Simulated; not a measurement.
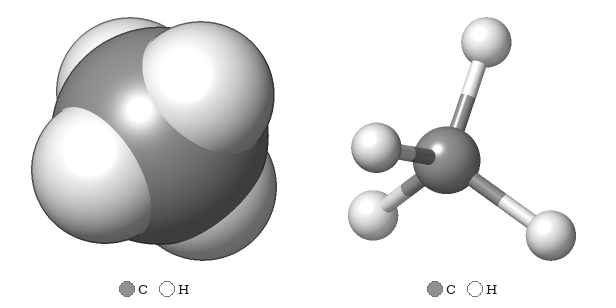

Both panels show the same species.

Description:

It has 5 atoms: 1 carbon and 4 hydrogen (CH4). This geometry has Td symmetry. Coordination: 1 C tetrahedral.

More results for the same structure follow; atom numbers are the same in all pictures, views and colours differ. The geometry was computed by an optimisation with PBE0-D4/def2-TZVP.

**Vibrations**

Harmonic vibrations computed with RKS PBE0-D4/def2-TZVP at a stationary point of the same level.

Question: List the wavenumbers.

Answer: 9 modes: 1326, 1326, 1326, 1551, 1551, 3048, 3169, 3169, 3169 cm⁻¹.

**Charges**

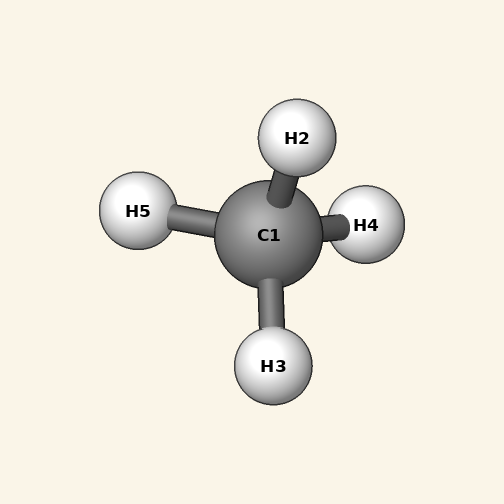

The questions are on Mulliken charges. Properties computed with RKS PBE0-D4/def2-TZVP.

Give the Mulliken charges atom by atom.

```json
{"atom": "C1", "value (e)": "−0.53"}
{"atom": "H2", "value (e)": "0.13"}
{"atom": "H3", "value (e)": "0.13"}
{"atom": "H4", "value (e)": "0.13"}
{"atom": "H5", "value (e)": "0.13"}
```

**Thermal motion**

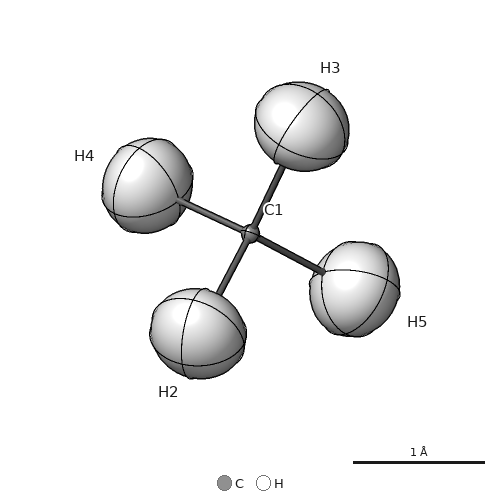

Displacement ellipsoids at the 50 % level, enlarged 3 times, from the internal vibrations of the free molecule (harmonic, no overall translation or rotation; no half-axis is drawn under 0.075 Å). Vibrations computed with RKS PBE0-D4/def2-TZVP. Temperature: 0 K (zero-point motion alone).

Question: Which atom moves most?

Answer: H2, H3, H4, H5, with U_eq = 0.0061 Å².

List U_eq and the three principal root-mean-square amplitudes for each kind of atom.

```tsv
atom	U_eq (Å²)	rms amplitudes (Å)
C1	0.00021	0.014, 0.014, 0.014
H2, H3, H4, H5	0.0061	0.071, 0.081, 0.081
```

Mulliken values depend strongly on the basis set and can even reverse the polarity of a bond.

Wall-clock times with 5 atoms in the input: PBE0-D4/def2-TZVP relaxation, 0.75 s; PBE0-D4/def2-TZVP vibrational analysis, 3.7 s. They ran on 4 threads of Arm Neoverse V1. Launch command: `dft run in.yaml --threads 4 --pin off --events-out ev --progress --plain --max-ram 9574MiB`. This isn't a like-for-like benchmark. The hosts were shared, so the times are rough. The program was a development build.
